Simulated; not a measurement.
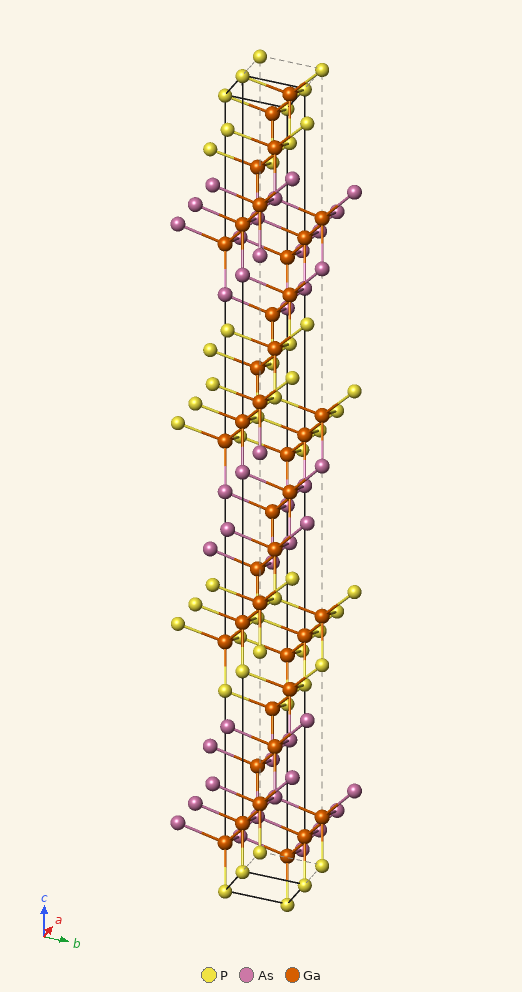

Drawn in the ball-and-stick manner and seen from a general direction. The structure is repeated 2×1×1 times; solid lines mark one conventional unit cell. Some neighbours outside the box are added.

Ga₂AsP, space group R3m (No. 160), a = 3.93 Å, b = 3.93 Å, c = 38.50 Å, α = 90.00°, β = 90.00°, γ = 120.00°.

All computed values are from the program, difference of finished runs, DFT, PBE0, plane waves, PAW. Settings: E_cut = 420 eV.

Predict the gap.

Answer. A semiconductor at this level, with a gap of 2.55 eV.

The structure comes from a structure type filled with these elements by a generator (whether the compound takes this form wasn't checked). Earlier steps of the study, as a rule a relaxation of our own, may have changed the cell and positions, so they can lie some per cent off the listed ones. An electronic-structure calculation with the program was run on it.
